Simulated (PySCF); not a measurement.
# AlH$_{7}$O$_{3}$Si$_{2}$ (SMILES [OH][Al]([OH])[O][SiH2][SiH3]): what the fields show

```xyz
13

Si    1.0664   -1.2945    0.0314
Si   -0.6726   -1.3999   -1.5524
O     1.0219    0.1056    0.9234
Al    0.0530    1.4893    1.0844
O     0.4217    2.7580    2.1385
O    -1.3234    1.5246    0.1018
H     0.9691   -2.4759    0.9462
H     2.3784   -1.3839   -0.6846
H    -2.0181   -1.4214   -0.9045
H    -0.5974   -0.2624   -2.5190
H    -0.5030   -2.6756   -2.3230
H     1.1850    2.7910    2.7162
H    -1.9710    2.2277    0.0490
```

Geometry: PBE0-D3(BJ)/def2-SVP.

Method: PBE0/pcSseg-1, SCF density, gas phase, non-relativistic (PySCF 2.14.0).

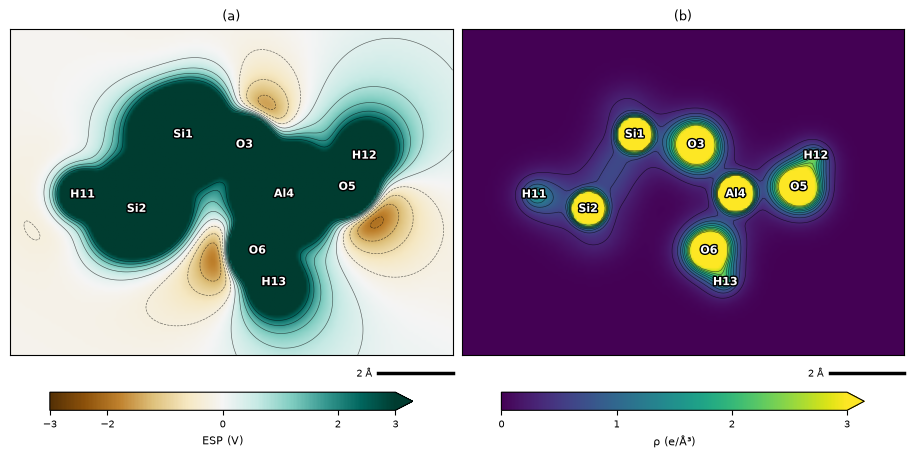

Figure 1. (a) molecular electrostatic potential; (b) total electron density on the plane of atoms Si1, O3 and Al4.

Q: What does the map show?

A:
- Atoms in the plane: Si, O, Al and H.
- Si–O (1.66 Å): ρ at the midpoint is about 1.1 e/Å³.
- Al–O (1.69 Å): the density is about 0.89 e/Å³ at the midpoint.
- Si–Si (2.35 Å): ρ at the midpoint is about 0.65 e/Å³.
- O–H (0.96 Å): ρ at the midpoint is about 3.7 e/Å³.
- Si–H (1.50 Å): ρ is about 0.76 e/Å³ halfway.
- In this plane, outside the dense part of the molecule, the potential is most negative (−2.0 V) near O5.

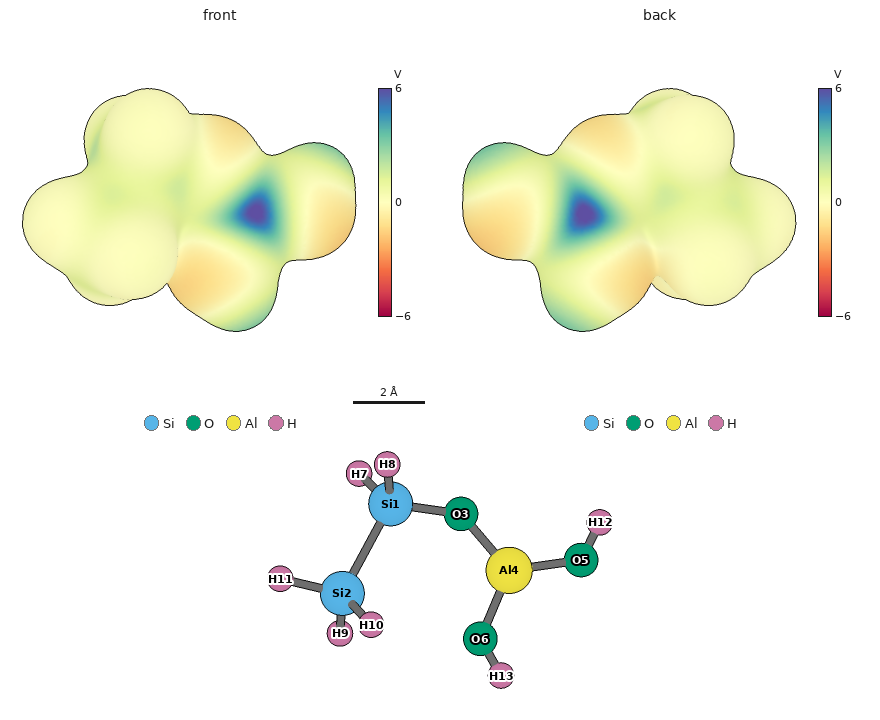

Figure 2. The electrostatic potential painted on the density surface at 0.004 e/bohr³, seen from the front and from behind; the colour scale runs from red (negative) to blue (positive). The bare structure is drawn below in the same view.

Q: Where is the surface potential most negative and most positive?

A: The most negative region (about −1.6 V) lies over O5, the most positive (about +5.8 V) over Al4. O5 is a likely acceptor of a hydrogen bond.

Q: What dipole moment does the calculation give?

A: Its dipole moment is 1.72 D.

The PBE0/pcSseg-1 NMR shielding run behind this (13 atoms in its input) took 25 s of wall time on one thread of Arm Neoverse V2, with a peak memory of 0.87 GiB. The host was shared with other jobs, which can slow a run.
